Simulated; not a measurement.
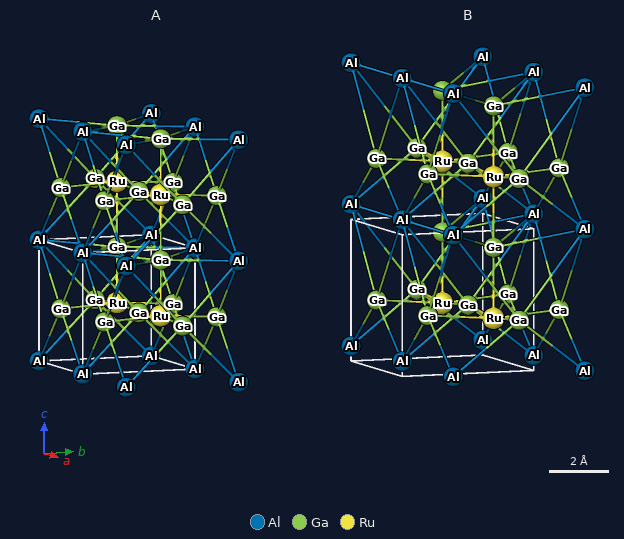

Two geometries of crystalline AlGa3Ru (built on the tetragonal perovskite type) (coarse preliminary run), drawn at one scale. One is the start of a relaxation, the other its converged end. The picture is a ball-and-stick view of the cell of the calculation, repeated 2 × 1 × 2 with one cell outlined, seen slightly off an axis.

All numbers below come from an electronic-structure code, DFT PBE, scalar-relativistic, plane waves, PAW. Settings: plane-wave cutoff 420 eV; k-point mesh 4 × 4 × 4; occupations gaussian; smearing width 0.1 eV; no spin polarisation; cell and atoms relaxed; force threshold 0.04 eV/Å; at most 70 steps.

### Which geometry has the lower energy?

Structure B is the relaxed one. Case: tetragonal perovskite type (P4mm, No. 99). Over 12 accepted moves (14 points after the start) the energy falls by 8.741 eV per cell of the calculation. The largest force component goes from 11 to 0.0063 eV/Å. Pressure: 94.55 GPa at the start and −0.01 GPa at the end. The SCF was repeated twice at an unchanged geometry on a basis and grid sized afresh for the cell, which shifted the energy by 0.221 eV per cell of the calculation at most. The largest move relative to the cell is that of the Al atom, 0.51 Å along +c. By element the largest moves are Al 0.51 Å, Ru 0.35 Å, Ga 0.15 Å. Cell: a = b 4.092 → 4.795 Å (+17.2 %), c 4.143 → 4.842 Å (+16.9 %). Volume +60.4 %. Near-neighbour distances that change, for instance: Al–Ga 2.956 → 3.847 Å, Al–Ga 2.895 → 3.480 Å, Ga–Ru 1.906 → 2.424 Å, Ga–Ru 2.050 → 2.406 Å. Among the angles between lasting bonds that change: Ga–Al–Ga 91.0° → 105.2°, Al–Ga–Al 91.0° → 105.2°, Ga–Ru–Ga 86.5° → 94.7°. The space group stays P4mm (No. 99).

Limits of the set-up: the k-point mesh may be coarse for a cell with partly filled bands.

Timing: the PBE cell relaxation behind this (5 atoms in its input) took 97 s of wall time on one thread of Arm Neoverse V1, with a peak memory of 0.38 GiB. The command was `dft run input.yaml --threads 1 --pin off --max-ram 2560MiB --backend cpu --events-out ev --progress --plain --runs-dir out`. The host was shared with other jobs. The program was a development build.
